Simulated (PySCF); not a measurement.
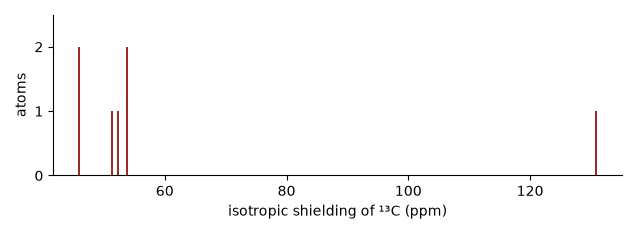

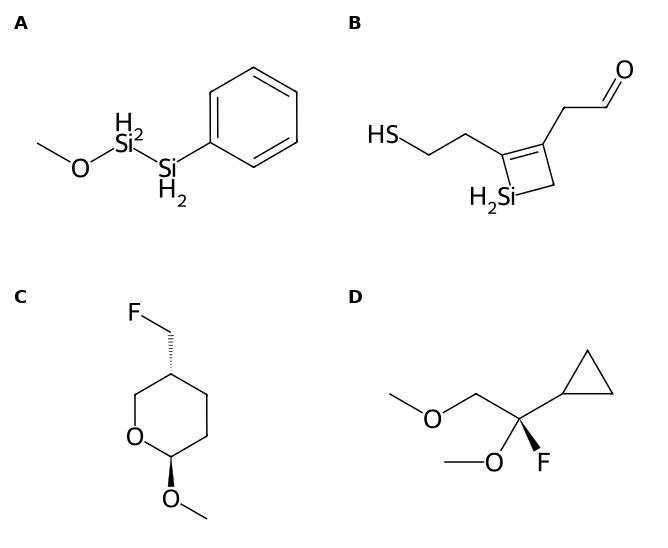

The sticks are computed shieldings of one of the molecules, for one fixed geometry (GFN2-xTB) with near-equal lines merged to their mean. Low shielding means a high chemical shift. Method: GIAO PBE0/pcSseg-1 NMR shielding, non-relativistic, gas phase (PySCF 2.14.0).

Which molecule gives this pattern?

Answer. A, `CO[SiH2][SiH2]c1ccccc1`. Its 7 C atoms give lines at 45.9 (2 atoms), 51.4, 52.4, 53.7 (2 atoms), 130.8 ppm.

The geometry is semi-empirical. Around Si such bond lengths and angles can be off by a tenth of an ångström or more and by several degrees, and values that hang on the shape move with them.

Cost: 4 timed runs behind this (PBE0/pcSseg-1 NMR shielding; inputs of 22 to 23 atoms) took 1.7 to 2 min of wall time each, on one thread of Arm Neoverse N1. The hosts were shared with other jobs, which can slow a run.
